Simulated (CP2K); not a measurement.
# [SF3]+ (SMILES F[S+](F)F) at BLYP-D3(BJ)/DZVP-MOLOPT-SR-GTH (core potential)

Aim: the vertical ionisation energy of [SF3]+ at BLYP-D3(BJ)/DZVP-MOLOPT-SR-GTH (core potential), from 2 runs. 

The results are computed with CP2K 2026.2.

2 further runs of the same task are left out: 2 set aside as unsound or not needed.

**1. The structure to begin with**

The species is [SF3]+ (4 atoms), meant as a singlet with charge +1. SMILES: `F[S+](F)F`. The shape is that of a PBE0-D4/def2-TZVP optimisation.

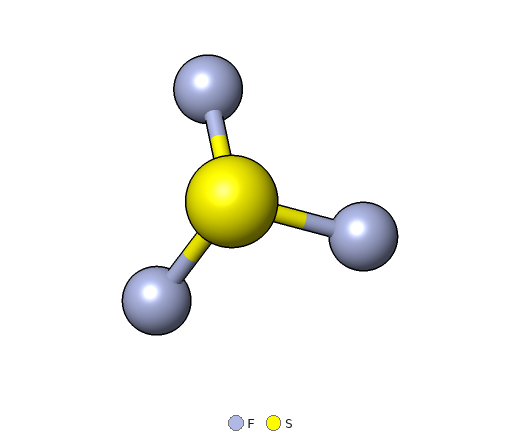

The structure, seen from a chosen angle (fluorine light blue, sulfur yellow).

**2. A single-point energy at BLYP-D3(BJ)/DZVP-MOLOPT-SR-GTH (core potential)**

molecule.xyz

```xyz
4

F      0.623020     0.191030     1.167760
S      0.432770    -0.058560    -0.301740
F     -0.545420    -1.197460    -0.238600
F     -0.510370     1.064990    -0.627420
```

mol.inp

```
&GLOBAL
  PROJECT mol
  RUN_TYPE ENERGY
  PRINT_LEVEL MEDIUM
&END GLOBAL

&FORCE_EVAL
  METHOD QUICKSTEP
  &DFT
    BASIS_SET_FILE_NAME BASIS_MOLOPT
    POTENTIAL_FILE_NAME GTH_POTENTIALS
    CHARGE 1
    &QS
      METHOD GPW
      EPS_DEFAULT 1.0E-10
    &END QS
    &MGRID
      CUTOFF 400
      REL_CUTOFF 50
      NGRIDS 4
    &END MGRID
    &POISSON
      PERIODIC NONE
      POISSON_SOLVER MULTIPOLE
    &END POISSON
    &SCF
      SCF_GUESS ATOMIC
      EPS_SCF 1.0E-06
      MAX_SCF 30
      &OT
        MINIMIZER DIIS
        PRECONDITIONER FULL_SINGLE_INVERSE
      &END OT
      &OUTER_SCF
        EPS_SCF 1.0E-06
        MAX_SCF 10
      &END OUTER_SCF
    &END SCF
    &XC
      &XC_FUNCTIONAL BLYP
      &END XC_FUNCTIONAL
      &VDW_POTENTIAL
        POTENTIAL_TYPE PAIR_POTENTIAL
        &PAIR_POTENTIAL
          TYPE DFTD3(BJ)
          PARAMETER_FILE_NAME dftd3.dat
          REFERENCE_FUNCTIONAL BLYP
          R_CUTOFF 15
        &END PAIR_POTENTIAL
      &END VDW_POTENTIAL
    &END XC
    &PRINT
      &MOMENTS
        PERIODIC F
        REFERENCE COM
        MAX_MOMENT 1
      &END MOMENTS
      &MO_CUBES
        NLUMO 5
        NHOMO -1
        WRITE_CUBE F
      &END MO_CUBES
      &HIRSHFELD OFF
      &END HIRSHFELD
    &END PRINT
  &END DFT
  &SUBSYS
    &CELL
      ABC 8.2 9.3 8.8
      PERIODIC NONE
    &END CELL
    &TOPOLOGY
      COORD_FILE_NAME molecule.xyz
      COORD_FILE_FORMAT XYZ
      &CENTER_COORDINATES
      &END CENTER_COORDINATES
    &END TOPOLOGY
    &KIND F
      BASIS_SET DZVP-MOLOPT-SR-GTH-q7
      POTENTIAL GTH-BLYP-q7
    &END KIND
    &KIND S
      BASIS_SET DZVP-MOLOPT-SR-GTH-q6
      POTENTIAL GTH-BLYP-q6
    &END KIND
  &END SUBSYS
&END FORCE_EVAL
```

On the command line:

```
$ OMP_NUM_THREADS=1 cp2k.psmp -i mol.inp > mol.out 2>&1
```

What it wrote:

```text
CP2K| version string:                                       CP2K version 2026.2
[...]
 GLOBAL| Method name                                                        CP2K
[...]
 GLOBAL| Run type                                                         ENERGY
[...]
 DFT| Spin restricted Kohn-Sham (RKS) calculation                            RKS
 DFT| Multiplicity                                                             1
[...]
 DFT| Charge                                                                   1
[...]
 FUNCTIONAL| BECKE88:
 FUNCTIONAL| LYP:
[...]
 QS| Method:                                                                 GPW
[...]
 QS| Density cutoff [a.u.]:                                                200.0
[...]
 QS| Relative density cutoff [a.u.]:                                        25.0
[...]
                             - Atoms:                                          4
[...]
                             - Spherical basis functions:                     52
[...]
 Number of electrons:                                                         26
[...]
     1 OT DIIS     0.80E-01    0.5     0.19898877       -80.3520546957 -8.04E+01
[...]
     3 OT DIIS     0.80E-01    0.5     0.00000058       -82.5102839649 -2.27E-10
  *** SCF run converged in     3 steps ***
[...]
  Overlap energy of the core charge distribution:               0.00000007506336
  Self energy of the core charge distribution:               -218.09980817248328
  Core Hamiltonian energy:                                     59.80574774007275
  Hartree energy:                                              91.72288437154518
  Exchange-correlation energy:                                -15.93527910352624
  Dispersion energy:                                           -0.00382887557087
  Total energy:                                               -82.51028396489910
[...]
                     Mulliken Population Analysis
 #  Atom  Element  Kind  Atomic population                           Net charge
       1     F        1          7.000076                             -0.000076
       2     S        2          5.000695                              0.999305
       3     F        1          6.999680                              0.000320
       4     F        1          6.999549                              0.000451
 # Total charge                             26.000000                  1.000000
[...]
  Dipole moment [Debye]
    X=  0.1276823E+01 Y= -0.1709899E+00 Z= -0.8950724E+00  Total=      1.5686516
[...]
 HOMO - LUMO gap [eV] :    7.362414
 ENERGY| Total FORCE_EVAL ( QS ) energy [hartree]            -82.510283964899102
[...]
```

Run time: 19 s. Hardware: 1 thread of Arm Neoverse V2, shared host; peak memory 0.6 GiB.

**3. Doublet [SF3]2+ at the same level**

molecule.xyz is that of step 2.

run.inp

```
&FORCE_EVAL
   METHOD Quickstep
   &DFT
      BASIS_SET_FILE_NAME BASIS_MOLOPT
      POTENTIAL_FILE_NAME GTH_POTENTIALS
      CHARGE 2
      MULTIPLICITY 2
      UKS T
      ! Quickstep
      &QS
         METHOD GPW
         EPS_DEFAULT 1.0E-10
      &END QS
      ! plane-wave cutoff in Ry
      &MGRID
         CUTOFF 400
         REL_CUTOFF 50
         NGRIDS 4
      &END MGRID
      ! no periodic images
      &POISSON
         PERIODIC NONE
         POISSON_SOLVER MULTIPOLE
      &END POISSON
      &SCF
         SCF_GUESS ATOMIC
         EPS_SCF 1.0E-05
         MAX_SCF 40
         &OT
            MINIMIZER DIIS
            PRECONDITIONER FULL_ALL
         &END OT
         &OUTER_SCF
            EPS_SCF 1.0E-05
            MAX_SCF 2
         &END OUTER_SCF
      &END SCF
      ! exchange and correlation
      &XC
         &XC_FUNCTIONAL BLYP
         &END XC_FUNCTIONAL
         &VDW_POTENTIAL
            POTENTIAL_TYPE PAIR_POTENTIAL
            &PAIR_POTENTIAL
               TYPE DFTD3(BJ)
               PARAMETER_FILE_NAME dftd3.dat
               REFERENCE_FUNCTIONAL BLYP
               R_CUTOFF 15
            &END PAIR_POTENTIAL
         &END VDW_POTENTIAL
      &END XC
      &PRINT
         &MOMENTS
            PERIODIC F
            REFERENCE COM
            MAX_MOMENT 1
         &END MOMENTS
         &MO_CUBES
            NLUMO 2
            NHOMO -1
            WRITE_CUBE F
         &END MO_CUBES
         &HIRSHFELD OFF
         &END HIRSHFELD
      &END PRINT
   &END DFT
   &SUBSYS
      &CELL
         ABC 8.2 9.3 8.8
         PERIODIC NONE
      &END CELL
      &TOPOLOGY
         COORD_FILE_NAME molecule.xyz
         COORD_FILE_FORMAT XYZ
         &CENTER_COORDINATES
         &END CENTER_COORDINATES
      &END TOPOLOGY
      &KIND F
         BASIS_SET DZVP-MOLOPT-SR-GTH-q7
         POTENTIAL GTH-BLYP-q7
      &END KIND
      &KIND S
         BASIS_SET DZVP-MOLOPT-SR-GTH-q6
         POTENTIAL GTH-BLYP-q6
      &END KIND
   &END SUBSYS
&END FORCE_EVAL

&GLOBAL
   PROJECT run
   RUN_TYPE ENERGY
   PRINT_LEVEL MEDIUM
&END GLOBAL
```

On the command line:

```
$ OMP_NUM_THREADS=1 cp2k.psmp -i run.inp -o run.out
```

What it wrote, cut to the lines that bear on the results:

```text
CP2K| version string:                                       CP2K version 2026.2
[...]
 GLOBAL| Method name                                                        CP2K
[...]
 GLOBAL| Run type                                                         ENERGY
[...]
 DFT| Spin unrestricted (spin-polarized) Kohn-Sham calculation               UKS
 DFT| Multiplicity                                                             2
[...]
 DFT| Charge                                                                   2
[...]
 FUNCTIONAL| BECKE88:
 FUNCTIONAL| LYP:
[...]
 QS| Method:                                                                 GPW
[...]
 QS| Density cutoff [a.u.]:                                                200.0
[...]
 QS| Relative density cutoff [a.u.]:                                        25.0
[...]
                             - Atoms:                                          4
[...]
                             - Spherical basis functions:                     52
[...]
 Number of electrons:                                                         13
[...]
     1 OT DIIS     0.15E+00    1.0     0.13147882       -79.1292111678 -7.91E+01
[...]
    37 OT DIIS     0.15E+00    1.1     0.00000922       -81.7146119297 -4.33E-08
  *** SCF run converged in    37 steps ***
[...]
  Overlap energy of the core charge distribution:               0.00000007506336
  Self energy of the core charge distribution:               -218.09980817248328
  Core Hamiltonian energy:                                     58.81431503425037
  Hartree energy:                                              93.04055772491678
  Exchange-correlation energy:                                -15.46584771591985
  Dispersion energy:                                           -0.00382887557087
  Total energy:                                               -81.71461192974348
[...]
                     Mulliken Population Analysis
 #  Atom  Element  Kind  Atomic population (alpha,beta) Net charge  Spin moment
       1     F        1         3.490173     3.291519     0.218308     0.198654
       2     S        2         2.530920     2.123979     1.345102     0.406941
       3     F        1         3.489515     3.292368     0.218117     0.197147
[...]
  Dipole moment [Debye]
    X=  0.1953281E+01 Y= -0.2622677E+00 Z= -0.1358111E+01  Total=      2.3934407
[...]
 HOMO - LUMO gap [eV] :    1.488203
 ENERGY| Total FORCE_EVAL ( QS ) energy [hartree]            -81.714611929743484
[...]
```

Wall time 41 s (1 thread of Arm Neoverse V2, shared host); peak memory 0.76 GiB.

**4. Outcome**

Level: BLYP-D3(BJ)/DZVP-MOLOPT-SR-GTH (core potential).

| quantity | value |
| --- | --- |
| singlet [SF3]+: total energy | -82.51028 Eh |
| singlet [SF3]+: HOMO energy | -17.38 eV |
| singlet [SF3]+: LUMO energy | -10.02 eV |
| singlet [SF3]+: HOMO–LUMO gap | 7.36 eV |
| singlet [SF3]+: dispersion energy | -10.05 kJ/mol |
| doublet [SF3]2+: total energy | -81.71461 Eh |
| doublet [SF3]2+: HOMO energy (highest over α and β) | -27.35 eV |
| doublet [SF3]2+: LUMO energy (lowest over α and β) | -25.86 eV |
| doublet [SF3]2+: dispersion energy | -10.05 kJ/mol |
| doublet [SF3]2+: ⟨S²⟩ | 0.754 |
| vertical ionisation energy (to the doublet dication) | 21.651 eV |

In words: Removing an electron at fixed nuclei costs 21.65 eV (2089 kJ/mol). The negative HOMO energy of the first species, 17.38 eV, lies 4.27 eV below that difference.
